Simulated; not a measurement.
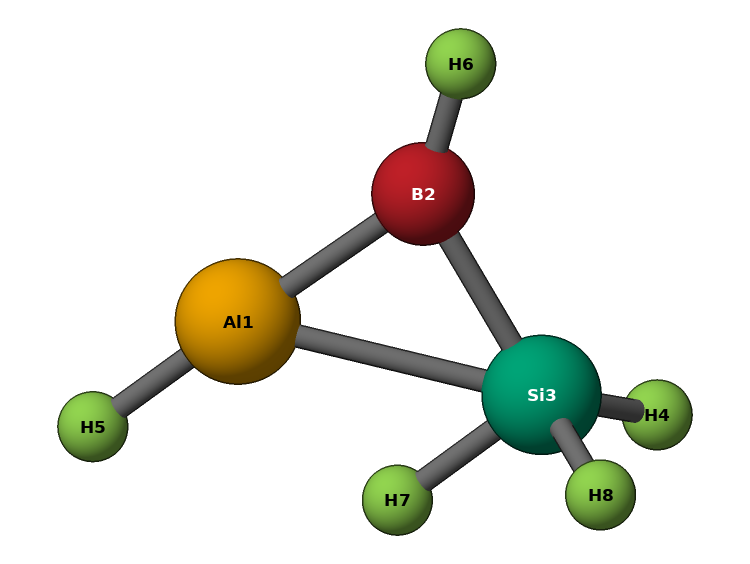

The questions are on Mulliken charges. The species is neutral and a spin doublet. The geometry was computed by an optimisation with PBE-D4/def2-SVP. No frequency run is at hand to confirm it as a minimum. Properties computed with UKS PBE-D4/def2-SVP.

List the Mulliken charges.

| atom | value (e) |
| --- | --- |
| Al1 | 0.32 |
| B2 | −0.26 |
| Si3 | 0.10 |
| H4 | −0.02 |
| H5 | −0.07 |
| H6 | 0.03 |
| H7 | −0.07 |
| H8 | −0.02 |

Mulliken values depend strongly on the basis set and can even reverse the polarity of a bond.

Time and hardware: a run of the calculation behind this (8 atoms in its input) took 70 s on 2 threads of Intel Xeon Platinum 8259CL. The host was shared, and the program was a development build.
